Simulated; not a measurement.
**Nudged elastic band of GeBH5SeS**

System: GeBH5SeS.
Method: RHF/def2-SVP.

One setting was made poor on purpose. It belongs to a series of runs on one base structure; here: band between the two ends. Figures and captions count atoms from 1; the log counts them from 0 in places.

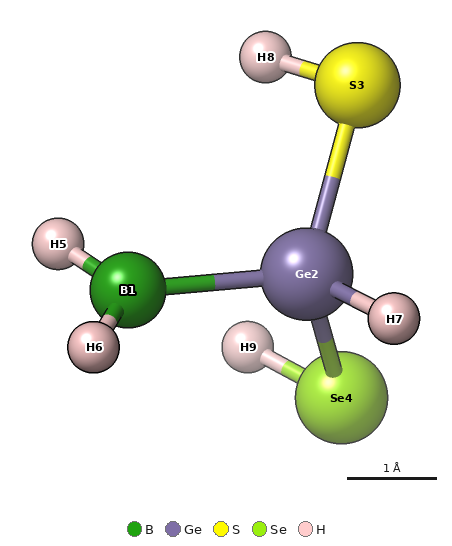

Fig. 1: The starting structure (ball-and-stick view, seen at a tilt; atoms are numbered from 1 in the order of the input). Sticks mark near contacts. Bond lengths as drawn: B–Ge 2.08 Å, B–H 1.20 Å, Ge–H 1.53 Å, Ge–S 2.25 Å, Ge–Se 2.39 Å, H–S 1.34 Å and H–Se 1.46 Å.

## Input file
```yaml
crystal:
  periodic: [false, false, false]
  atoms:
    - { symbol: B, position_ang: [-0.771614, -0.516209, -1.270724] }
    - { symbol: Ge, position_ang: [0.55589, 0.601058, -0.122178] }
    - { symbol: S, position_ang: [2.180757, -0.691138, 0.733982] }
    - { symbol: Se, position_ang: [-0.775368, 1.700794, 1.525499] }
    - { symbol: H, position_ang: [-1.25217, -1.507707, -0.802126] }
    - { symbol: H, position_ang: [-1.098425, -0.16862, -2.36783] }
    - { symbol: H, position_ang: [1.303467, 1.741661, -0.811851] }
    - { symbol: H, position_ang: [1.385202, -1.693501, 1.117462] }
    - { symbol: H, position_ang: [-1.439239, 0.487261, 1.980666] }
basis:
  gaussian: { orbitals: def2-SVP }
hamiltonian:
  xc: hf
neb:
  order_check: false
  images: 5
  f_tol: 0.2
  max_iterations: 60
  final_atoms:
    - { symbol: B, position_ang: [-0.70936366, -0.10628074, -1.60699346] }
    - { symbol: Ge, position_ang: [0.37962905, -0.00362337, 0.24523504] }
    - { symbol: S, position_ang: [2.45446287, -0.67314763, 0.58902156] }
    - { symbol: Se, position_ang: [-0.36498467, 0.62756452, 2.36805591] }
    - { symbol: H, position_ang: [-1.51276479, 0.79335482, -1.50175474] }
    - { symbol: H, position_ang: [0.15444281, 0.01195443, -2.44557425] }
    - { symbol: H, position_ang: [-1.16214619, -1.22856519, -1.47254934] }
    - { symbol: H, position_ang: [2.53656427, -0.48195299, 1.90879636] }
    - { symbol: H, position_ang: [-1.68733969, 1.01429515, 1.89866293] }
  initial_path:
    images:
      - { positions_ang: [[-0.771614, -0.516209, -1.270724], [0.55589, 0.601058, -0.122178], [2.180757, -0.691138, 0.733982], [-0.775368, 1.700794, 1.525499], [-1.25217, -1.507707, -0.802126], [-1.098425, -0.16862, -2.36783], [1.303467, 1.741661, -0.811851], [1.385202, -1.693501, 1.117462], [-1.439239, 0.487261, 1.980666]] }
      - { positions_ang: [[-0.71092839, -0.45712836, -1.2333069], [0.51922451, 0.62291705, -0.00490226], [2.24261937, -0.58095237, 0.64747426], [-0.73279157, 1.35866615, 1.77604247], [-1.39704525, -1.25762406, -0.83542232], [-0.80658008, -0.24219089, -2.33382462], [1.0413048, 1.35986103, -0.94686792], [1.52600856, -1.64179414, 1.0398272], [-1.59331195, 0.79184458, 1.87388009]] }
      - { positions_ang: [[-0.65024278, -0.39804772, -1.19588979], [0.48255902, 0.64477611, 0.11237349], [2.30448175, -0.47076673, 0.56096651], [-0.69021514, 1.01653831, 2.02658593], [-1.5419205, -1.00754112, -0.86871865], [-0.51473517, -0.31576178, -2.29981924], [0.77914259, 0.97806106, -1.08188483], [1.66681511, -1.59008728, 0.9621924], [-1.74738489, 1.09642816, 1.76709418]] }
      - { positions_ang: [[-0.58955717, -0.33896709, -1.15847269], [0.44589353, 0.66663516, 0.22964923], [2.36634412, -0.3605811, 0.47445877], [-0.64763871, 0.67441046, 2.2771294], [-1.68679575, -0.75745818, -0.90201497], [-0.22289025, -0.38933267, -2.26581386], [0.51698039, 0.59626109, -1.21690175], [1.80762167, -1.53838042, 0.88455759], [-1.90145784, 1.40101174, 1.66030828]] }
      - { positions_ang: [[-0.62949267, -0.26140497, -1.30797961], [0.42380537, 0.44321565, 0.2348445], [2.39571704, -0.46476994, 0.51264637], [-0.55342069, 0.65879515, 2.30743823], [-1.62878543, -0.24052051, -1.10192823], [-0.09711256, -0.25557031, -2.32573399], [-0.04272847, -0.01201434, -1.30211761], [2.05060254, -1.18623794, 1.22597052], [-1.83008512, 1.27210621, 1.73975983]] }
      - { positions_ang: [[-0.66942816, -0.18384285, -1.45748654], [0.40171721, 0.21979614, 0.24003977], [2.42508995, -0.56895878, 0.55083396], [-0.45920268, 0.64317983, 2.33774707], [-1.57077511, 0.27641716, -1.30184148], [0.02866513, -0.12180794, -2.38565412], [-0.60243733, -0.62028976, -1.38733347], [2.2935834, -0.83409547, 1.56738344], [-1.7587124, 1.14320068, 1.81921138]] }
      - { positions_ang: [[-0.70936366, -0.10628074, -1.60699346], [0.37962905, -0.00362337, 0.24523504], [2.45446287, -0.67314763, 0.58902156], [-0.36498467, 0.62756452, 2.36805591], [-1.51276479, 0.79335482, -1.50175474], [0.15444281, 0.01195443, -2.44557425], [-1.16214619, -1.22856519, -1.47254934], [2.53656427, -0.48195299, 1.90879636], [-1.68733969, 1.01429515, 1.89866293]] }
```

Machine: 2 threads of Intel Xeon (Emerald Rapids), 16 GiB of memory available, shared host.

Launch command:
```bash
dft run input.yaml --threads 2 --pin off --max-ram 3072MiB --backend cpu --events-out ev --progress --plain --runs-dir out
```

## Output
```
Engine: dft, x86_64-unknown-linux-gnu
Functional definition: HF
  exchange = exact_x
  correlation = 0
1272 factors; integrals over basis functions are off by at most 3.0e-4 eV
mean field evaluation 1: about -133324.7208 eV, gradient 1.9e1 eV
mean field evaluation 2: about -133324.7598 eV, gradient 1.9e1 eV
mean field evaluation 4: about -133326.3848 eV, gradient 3.1e0 eV
mean field evaluation 8: about -133326.4207 eV, gradient 3.5e-4 eV
mean field -133326.42073733 eV, -4899.6555902029 hartree, gradient 1.3e-5 eV, S^2 0.000000; 0 other end points of the search recorded, 0 dependent functions left out
the calculation of the forces begins
reference -133326.42073733 eV, -4899.6555902029 hartree; 46, 46 occupied and 75, 75 virtual orbitals, 1272 factors
1271 factors; integrals over basis functions are off by at most 8.0e-4 eV
mean field evaluation 16: about -133326.2801 eV, gradient 9.6e-1 eV
mean field -133326.28596805 eV, -4899.6506375235 hartree, gradient 1.2e-5 eV, S^2 0.000000; 0 other end points of the search recorded, 0 dependent functions left out
[... from here on the field's lines of each further geometry are left out, up to the last ...]
NEB iter   1: max|band force component| = 1.932e2 eV/Å  barrier→ = 40.1009 eV  barrier← = 39.9661 eV  Δτ_max = 0.2000 Å  (294 SCF iters)
NEB iter   2: max|band force component| = 1.639e2 eV/Å  barrier→ = 35.1250 eV  barrier← = 34.9902 eV  Δτ_max = 0.2000 Å  (204 SCF iters)
NEB iter   3: max|band force component| = 3.680e1 eV/Å  barrier→ = 10.1139 eV  barrier← = 9.9792 eV  Δτ_max = 0.2000 Å  (195 SCF iters)
NEB iter   4: max|band force component| = 2.488e1 eV/Å  barrier→ = 6.1078 eV  barrier← = 5.9730 eV  Δτ_max = 0.2000 Å  (179 SCF iters)
NEB iter   5: max|band force component| = 1.061e1 eV/Å  barrier→ = 2.3905 eV  barrier← = 2.2557 eV  Δτ_max = 0.2000 Å  (177 SCF iters)
NEB iter   6: max|band force component| = 5.732e0 eV/Å  barrier→ = 2.3741 eV  barrier← = 2.2393 eV  Δτ_max = 0.1717 Å  (174 SCF iters)
NEB iter   7: max|band force component| = 3.629e0 eV/Å  barrier→ = 1.7633 eV  barrier← = 1.6285 eV  Δτ_max = 0.2000 Å  (176 SCF iters)
NEB iter   8: max|band force component| = 2.404e0 eV/Å  barrier→ = 1.3610 eV  barrier← = 1.2262 eV  Δτ_max = 0.2000 Å  (173 SCF iters)
NEB iter   9: max|band force component| = 4.510e0 eV/Å  barrier→ = 1.5885 eV  barrier← = 1.4537 eV  Δτ_max = 0.0996 Å  (175 SCF iters)
NEB iter  10: max|band force component| = 1.633e0 eV/Å  barrier→ = 1.5493 eV  barrier← = 1.4146 eV  Δτ_max = 0.1956 Å  (168 SCF iters)
NEB iter  11: max|band force component| = 1.187e0 eV/Å  barrier→ = 1.0298 eV  barrier← = 0.8951 eV  Δτ_max = 0.1978 Å  (173 SCF iters)
NEB iter  12: max|band force component| = 9.975e-1 eV/Å  barrier→ = 0.8582 eV  barrier← = 0.7234 eV  Δτ_max = 0.1986 Å  (170 SCF iters)
NEB iter  13: max|band force component| = 1.454e0 eV/Å  barrier→ = 0.7958 eV  barrier← = 0.6611 eV  Δτ_max = 0.1006 Å  (168 SCF iters)
NEB iter  14: max|band force component| = 1.236e0 eV/Å  barrier→ = 0.7079 eV  barrier← = 0.5731 eV  Δτ_max = 0.1001 Å  (168 SCF iters)
NEB iter  15: max|band force component| = 1.119e0 eV/Å  barrier→ = 0.6740 eV  barrier← = 0.5393 eV  Δτ_max = 0.1005 Å  (160 SCF iters)
NEB iter  16: max|band force component| = 1.199e0 eV/Å  barrier→ = 0.6187 eV  barrier← = 0.4840 eV  Δτ_max = 0.1004 Å  (157 SCF iters)
NEB iter  17: max|band force component| = 1.193e0 eV/Å  barrier→ = 0.5608 eV  barrier← = 0.4260 eV  Δτ_max = 0.1006 Å  (157 SCF iters)
NEB iter  18: max|band force component| = 9.569e-1 eV/Å  barrier→ = 0.5089 eV  barrier← = 0.3741 eV  Δτ_max = 0.2000 Å  (154 SCF iters)
NEB iter  19: max|band force component| = 4.850e-1 eV/Å  barrier→ = 0.6412 eV  barrier← = 0.5065 eV  CI = image 2  Δτ_max = 0.1972 Å  (163 SCF iters)
NEB iter  20: max|band force component| = 4.707e-1 eV/Å  barrier→ = 0.7843 eV  barrier← = 0.6496 eV  CI = image 2  Δτ_max = 0.2000 Å  (158 SCF iters)
NEB iter  21: max|band force component| = 7.534e-1 eV/Å  barrier→ = 0.8742 eV  barrier← = 0.7394 eV  CI = image 2  Δτ_max = 0.1005 Å  (164 SCF iters)
NEB iter  22: max|band force component| = 5.638e-1 eV/Å  barrier→ = 0.8257 eV  barrier← = 0.6909 eV  CI = image 2  Δτ_max = 0.1996 Å  (149 SCF iters)
NEB iter  23: max|band force component| = 5.068e-1 eV/Å  barrier→ = 0.7798 eV  barrier← = 0.6450 eV  CI = image 2  Δτ_max = 0.2000 Å  (158 SCF iters)
NEB iter  24: max|band force component| = 3.540e-1 eV/Å  barrier→ = 0.7528 eV  barrier← = 0.6180 eV  CI = image 2  Δτ_max = 0.1979 Å  (153 SCF iters)
NEB iter  25: max|band force component| = 4.380e-1 eV/Å  barrier→ = 0.7445 eV  barrier← = 0.6097 eV  CI = image 2  Δτ_max = 0.0996 Å  (159 SCF iters)
NEB iter  26: max|band force component| = 3.892e-1 eV/Å  barrier→ = 0.7381 eV  barrier← = 0.6034 eV  CI = image 2  Δτ_max = 0.1002 Å  (158 SCF iters)
NEB iter  27: max|band force component| = 4.842e-1 eV/Å  barrier→ = 0.7372 eV  barrier← = 0.6025 eV  CI = image 2  Δτ_max = 0.0504 Å  (163 SCF iters)
the calculation of the forces begins
reference -133326.07378410 eV, -4899.6428399072 hartree; 46, 46 occupied and 75, 75 virtual orbitals, 1267 factors
1272 factors; integrals over basis functions are off by at most 8.5e-4 eV
mean field -133325.68567475 eV, -4899.6285771516 hartree, gradient 2.2e-5 eV, S^2 0.000000; 1 other end points of the search recorded, 0 dependent functions left out
the calculation of the forces begins
reference -133325.68567475 eV, -4899.6285771516 hartree; 46, 46 occupied and 75, 75 virtual orbitals, 1272 factors
NEB iter  28: max|band force component| = 1.392e-1 eV/Å  barrier→ = 0.7351 eV  barrier← = 0.6003 eV  CI = image 2  Δτ_max = 0.0000 Å  (325 SCF iters)
```

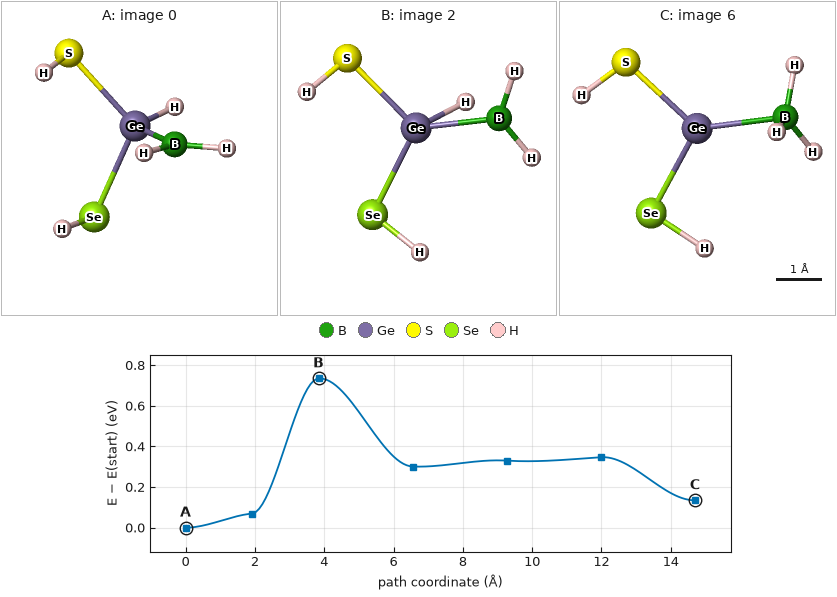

Fig. 2: Images of the last band (counted from 0; ball-and-stick, seen at a tilt) above the energy along the path; the line is a cubic interpolation that uses the forces. The highest image is number 2, 0.735 eV above the start and 0.600 eV above the end (the climbing image); the end lies 0.135 eV above the start. The path is 14.69 Å long. The band converged in 28 iterations.

```
Total energy: -133325.68567475 eV, -4899.6285771516 hartree
Atom 0 at    -0.818812    -0.385716    -1.402572 Å, force    -0.009548     0.006178     0.035497 eV/Å
Atom 1 at     0.299389    -0.033396     0.182063 Å, force    -0.036046     0.028406    -0.059162 eV/Å
Atom 2 at     2.445810    -0.569852     0.400560 Å, force     0.049712    -0.000474     0.005564 eV/Å
Atom 3 at    -0.404835     1.008030     2.166962 Å, force    -0.008104     0.015079     0.016906 eV/Å
Atom 4 at    -1.892554     0.138094    -1.426476 Å, force    -0.000173    -0.010554    -0.030883 eV/Å
Atom 5 at    -0.307787    -0.923193    -2.338278 Å, force     0.003565     0.008993     0.005979 eV/Å
Atom 6 at     0.269307     1.020610    -1.096551 Å, force     0.010448    -0.025044     0.000400 eV/Å
Atom 7 at     2.317552    -1.114908     1.613178 Å, force    -0.007674    -0.015761     0.000774 eV/Å
Atom 8 at    -1.819570     0.813931     1.884015 Å, force    -0.002180    -0.006822     0.024925 eV/Å
Dipole moment:    -0.219509    -0.180919     0.178333 e Å
this run last wrote the band of iteration 28 to [file]
```

## The last band as extended XYZ (Å, eV, eV/Å)
```
9
Properties=species:S:1:pos:R:3:forces:R:3 image=0 energy=-133326.42074
B    -0.7716   -0.5162   -1.2707   -0.0002  -0.0002  -0.0017
Ge    0.5559    0.6011   -0.1222   -0.0007  -0.0008   0.0024
S     2.1808   -0.6911    0.7340   -0.0008  -0.0001   0.0004
Se   -0.7754    1.7008    1.5255   -0.0001   0.0003  -0.0006
H    -1.2522   -1.5077   -0.8021    0.0001  -0.0003  -0.0008
H    -1.0984   -0.1686   -2.3678   -0.0004   0.0007   0.0011
H     1.3035    1.7417   -0.8119    0.0003   0.0000  -0.0008
H     1.3852   -1.6935    1.1175    0.0006   0.0007   0.0003
H    -1.4392    0.4873    1.9807    0.0013  -0.0001  -0.0003
9
Properties=species:S:1:pos:R:3:forces:R:3 image=1 energy=-133326.35099
B    -0.8279   -0.5313   -1.2521    0.0135   0.0146   0.0257
Ge    0.4808    0.5500   -0.0308   -0.0101  -0.0062   0.0102
S     2.3620   -0.6141    0.3696   -0.0024  -0.0079   0.0058
Se   -0.4917    1.1121    2.0722    0.0229  -0.0017  -0.0081
H    -1.9498   -0.7783   -0.9169    0.0019  -0.0227  -0.0143
H    -0.4279   -0.9122   -2.3137   -0.0172  -0.0044  -0.0036
H     1.0000    1.8180   -0.7136    0.0126   0.0313  -0.0078
H     1.8009   -1.5565    1.1319   -0.0040  -0.0020  -0.0031
H    -1.8579    0.8658    1.6363   -0.0172  -0.0009  -0.0048
9
Properties=species:S:1:pos:R:3:forces:R:3 image=2 energy=-133325.68567
B    -0.8188   -0.3857   -1.4026   -0.0095   0.0062   0.0355
Ge    0.2994   -0.0334    0.1821   -0.0360   0.0284  -0.0592
S     2.4458   -0.5699    0.4006    0.0497  -0.0005   0.0056
Se   -0.4048    1.0080    2.1670   -0.0081   0.0151   0.0169
H    -1.8926    0.1381   -1.4265   -0.0002  -0.0106  -0.0309
H    -0.3078   -0.9232   -2.3383    0.0036   0.0090   0.0060
H     0.2693    1.0206   -1.0966    0.0104  -0.0250   0.0004
H     2.3176   -1.1149    1.6132   -0.0077  -0.0158   0.0008
H    -1.8196    0.8139    1.8840   -0.0022  -0.0068   0.0249
9
Properties=species:S:1:pos:R:3:forces:R:3 image=3 energy=-133326.11946
B    -0.7940    0.0715   -2.2649   -0.0329   0.0464  -0.0662
Ge    0.3131   -0.2212    0.6131    0.0430   0.0194  -0.0023
S     2.4746   -0.6781    0.9847   -0.0273  -0.0023  -0.0104
Se   -0.3357    0.3621    2.8170    0.0034  -0.0133  -0.0073
H    -1.6914    0.7893   -1.9204    0.0167  -0.0147   0.0346
H    -0.9928   -1.0986   -2.4255    0.0116  -0.0272   0.0353
H     0.2585    0.5491   -2.5857    0.0083  -0.0118   0.0271
H     2.5774   -0.4554    2.2984   -0.0049  -0.0016  -0.0033
H    -1.7212    0.6347    2.4663   -0.0179   0.0051  -0.0075
9
Properties=species:S:1:pos:R:3:forces:R:3 image=4 energy=-133326.09053
B    -1.1401   -0.2582   -2.5637    0.0065   0.1352  -0.0518
Ge    1.2696    1.3274    1.5531   -0.0048   0.0642   0.0126
S     2.9306   -0.1839    1.5608   -0.0266  -0.0049  -0.0090
Se   -0.4645   -0.0096    2.5025    0.0931  -0.0384  -0.0161
H    -2.0438    0.5258   -2.4825   -0.0041  -0.0542   0.0222
H    -1.3572   -1.4204   -2.7350   -0.0262  -0.0608   0.0142
H    -0.0117    0.1379   -2.4923    0.0203  -0.0246   0.0350
H     2.3338   -1.2437    2.1109   -0.0015  -0.0461   0.0135
H    -1.4281    1.0783    2.5291   -0.0567   0.0296  -0.0206
9
Properties=species:S:1:pos:R:3:forces:R:3 image=5 energy=-133326.07378
B    -1.0494   -0.3432   -2.3560   -0.0940  -0.0323  -0.1175
Ge    1.0371    1.0396    0.8701   -0.0452   0.0420  -0.1045
S     2.6851   -0.4442    1.1688    0.0805  -0.1045   0.1449
Se   -0.3268    0.4336    2.7114   -0.0609  -0.0196   0.0663
H    -2.0996    0.0636   -1.9562   -0.0482   0.0248   0.0967
H    -0.6253    0.0781   -3.3929    0.0947  -0.0289   0.0138
H    -0.4516   -1.1758   -1.7355    0.0445   0.0467  -0.0073
H     2.2987   -1.0849    2.2816    0.0224   0.0573  -0.1165
H    -1.3798    1.3867    2.3916    0.0063   0.0146   0.0240
9
Properties=species:S:1:pos:R:3:forces:R:3 image=6 energy=-133326.28597
B    -0.7094   -0.1063   -1.6070   -0.0004  -0.0059   0.0071
Ge    0.3796   -0.0036    0.2452   -0.0005   0.0064  -0.0028
S     2.4545   -0.6731    0.5890    0.0007  -0.0001   0.0040
Se   -0.3650    0.6276    2.3681    0.0029  -0.0030  -0.0009
H    -1.5128    0.7934   -1.5018   -0.0019   0.0024   0.0012
H     0.1544    0.0120   -2.4456    0.0005  -0.0008  -0.0025
H    -1.1621   -1.2286   -1.4725   -0.0014   0.0028  -0.0017
H     2.5366   -0.4820    1.9088    0.0008  -0.0008   0.0001
H    -1.6873    1.0143    1.8987   -0.0008  -0.0011  -0.0044
```

## Results in brief

```csv
quantity,value
outcome,converged
"highest image above the start",0.735 eV
"highest image above the end",0.600 eV
wall time,4.4 min (CPU time 8.2 min)
peak memory,0.35 GiB
```

## Notes

A deliberately poor setting: loose force. Whether the highest image is a saddle point, and of what order, was not checked.
